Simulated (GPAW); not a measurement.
# Where the electrons go in Cr₃GaN

Cr₃GaN in the cubic space group Pm3̄m; a = 3.836 Å. Plotted is the density by PBE in GPAW (a 550 eV cutoff and 6 × 6 × 6 k-points) minus the superposed densities of free spherical atoms, in a plane that holds the shortest Cr–N distance. The cell and the atoms were relaxed with PBE first. The run is spin-polarised and started ferromagnetic. Red marks more electrons than in the free atoms, blue fewer; grey discs hide the 0.65 Å about each nucleus in or near the plane.

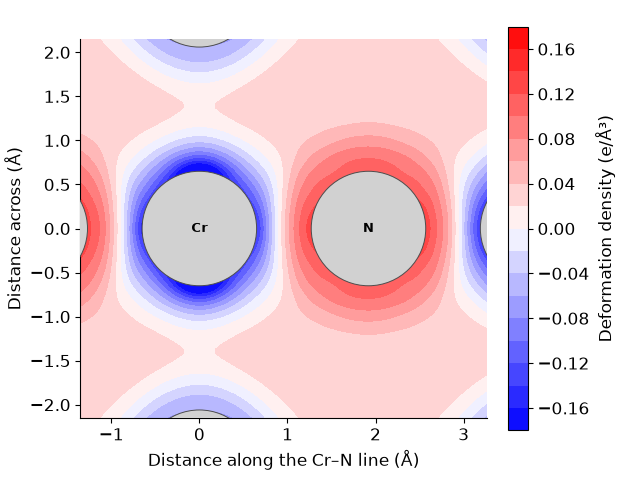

Cr and N are 1.92 Å apart. Halfway between them the deformation density is 0.040 e/Å³. Summed over the region nearest to each atom, the charges are N −0.54 e, Ga −0.03 e and Cr +0.19 e (positive: electrons lost). Charges counted in this way are much smaller than oxidation numbers. In the whole cell, more than half an ångström from the nuclei, the deformation density runs from −0.450 to 0.168 e/Å³. The structure is taken as given: this run doesn't tell whether it is the form that the compound takes at room conditions.

Values given without a source come from calculations.

Run time: 25 s on 4 MPI ranks of Arm Neoverse V1, shared host (GPAW, SCF and density, PBE, spin-polarised, Cr3GaN, 5 atoms, k-mesh 6×6×6, cutoff 550 eV).
